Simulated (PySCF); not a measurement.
```xyz
19
charge 0, multiplicity 1
Si   -2.6547    1.0345   -0.7229
C    -1.6819   -0.1516    0.3864
C    -0.2539   -0.2644   -0.0415
C     0.2450   -0.9819   -1.1744
C     1.6055   -0.7990   -1.2142
N     1.9798    0.0034   -0.1570
Si    3.5943    0.6728    0.1143
C     0.8387    0.3320    0.5500
H    -4.0848    1.1203   -0.2847
H    -2.6236    0.5613   -2.1408
H    -2.0528    2.4014   -0.6595
H    -1.7523    0.2133    1.4238
H    -2.1803   -1.1354    0.3656
H    -0.3398   -1.5814   -1.8705
H     2.3463   -1.1907   -1.9093
H     3.7640    1.9891   -0.5673
H     4.5703   -0.3076   -0.4361
H     3.7658    0.8477    1.5832
H     0.8902    0.9595    1.4388
```

Describe the molecule in this file.

The molecule is C₅H₁₁NSi₂. As SMILES it reads `[SiH3]Cc1ccn([SiH3])c1`. Independent rings (smallest set): 1 of 5 members, 1 of them aromatic. Among its groups: Si–H bond, Si–N bond. This geometry has C1 symmetry. Coordination: 2 Si tetrahedral; 1 C tetrahedral; 4 C trigonal planar; 1 N trigonal planar.

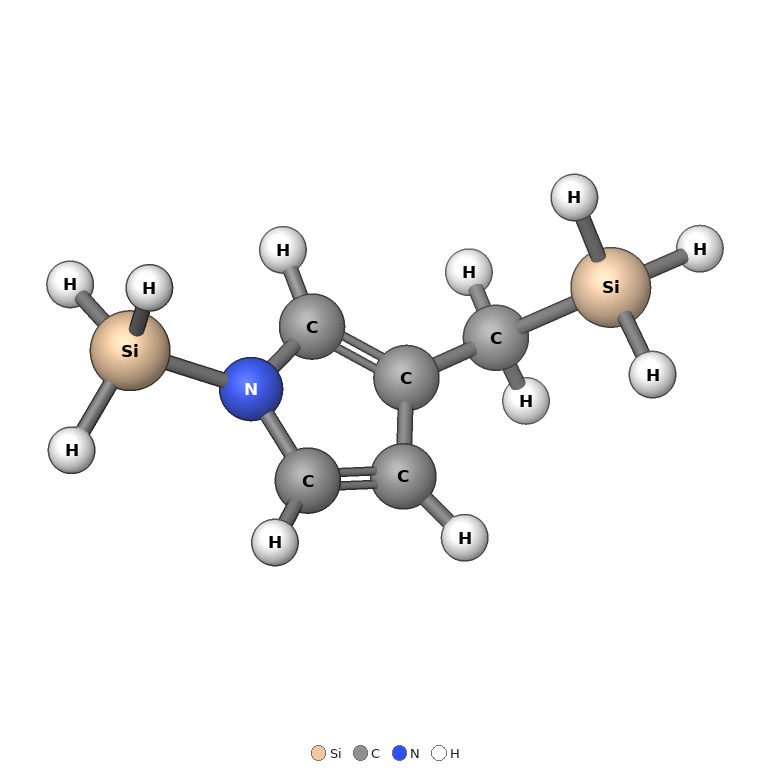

Source: calculation with PySCF.

Cost: the TDDFT wB97X-D/def2-SVPD run behind this (19 atoms in its input) took 2 min of wall time on one thread of Arm Neoverse N1, with a peak memory of 1.3 GiB. The host was shared with other jobs.
